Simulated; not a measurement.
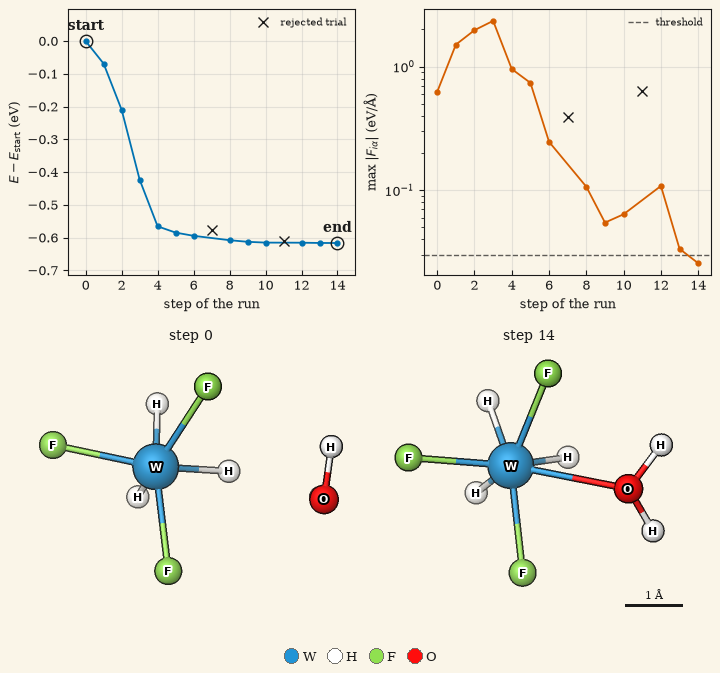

First and last geometry of a relaxation of WH5OF3, with the history of the run. The picture is a ball-and-stick view, seen at a tilt.

The run was meant to prepare an end point of a later path (reaction) calculation, from a guessed geometry; whether the relaxed structure still is that end point isn't judged here.

All numbers below come from an electronic-structure code, RKS PBE-D4/def2-SVP.

Input file:
```yaml
crystal:
  periodic: [false, false, false]
  atoms:
    - { symbol: W, position_ang: [0.172257, -0.091669, -0.494125] }
    - { symbol: H, position_ang: [0.005521, -0.05003, 1.20926] }
    - { symbol: F, position_ang: [1.90882, 0.600904, -0.23553] }
    - { symbol: H, position_ang: [-0.19828, 1.377841, 0.229053] }
    - { symbol: H, position_ang: [-1.373019, 0.123499, 0.134127] }
    - { symbol: F, position_ang: [-0.4206, -1.894097, -0.40721] }
    - { symbol: F, position_ang: [-0.572118, 0.71322, -2.011508] }
    - { symbol: O, position_ang: [1.667193, -1.868894, 1.595559] }
    - { symbol: H, position_ang: [1.005527, -2.574243, 1.460417] }
    - { symbol: H, position_ang: [1.145998, -1.20943, 2.122858] }
basis:
  gaussian: { orbitals: def2-SVP }
hamiltonian:
  xc: pbe
  dispersion: d4
relax:
  f_tol: 0.03
  max_steps: 50
```

Run as
```bash
dft run input.yaml --threads 2 --pin off --max-ram 3072MiB --backend cpu --events-out ev --progress --plain --runs-dir out
```

> Did the run converge, and what did it change?

It converged. The largest move after the best rigid fit is that of H10, 0.84 Å. Largest moves by element: H 0.84 Å, O 0.63 Å, F 0.54 Å, W 0.31 Å. Among the contacts that change: W1–O8 3.124 → 2.270 Å, W1–H9 3.268 → 2.793 Å, W1–H10 3.008 → 2.808 Å, W1–F3 1.887 → 1.922 Å. New bonds form, among them: W1–O8 (3.12 → 2.27 Å). Bond angles that change, for instance: F3–W1–F6 129.0° → 143.5°, F3–W1–F7 108.6° → 100.3°, H9–O8–H10 101.4° → 107.9°. The energy falls by 0.616 eV in 12 accepted moves (14 points after the start). The largest force component goes from 0.62 to 0.026 eV/Å. The line search rejected the trial steps at points 7, 11 of the run, counted from 0.

Cost: the PBE-D4/def2-SVP relaxation behind this (10 atoms in its input) took 41 s (wall time) on 2 threads of Arm Neoverse V1, with a peak memory of 0.15 GiB. The host was shared, so the time is rough. The program was a development build.
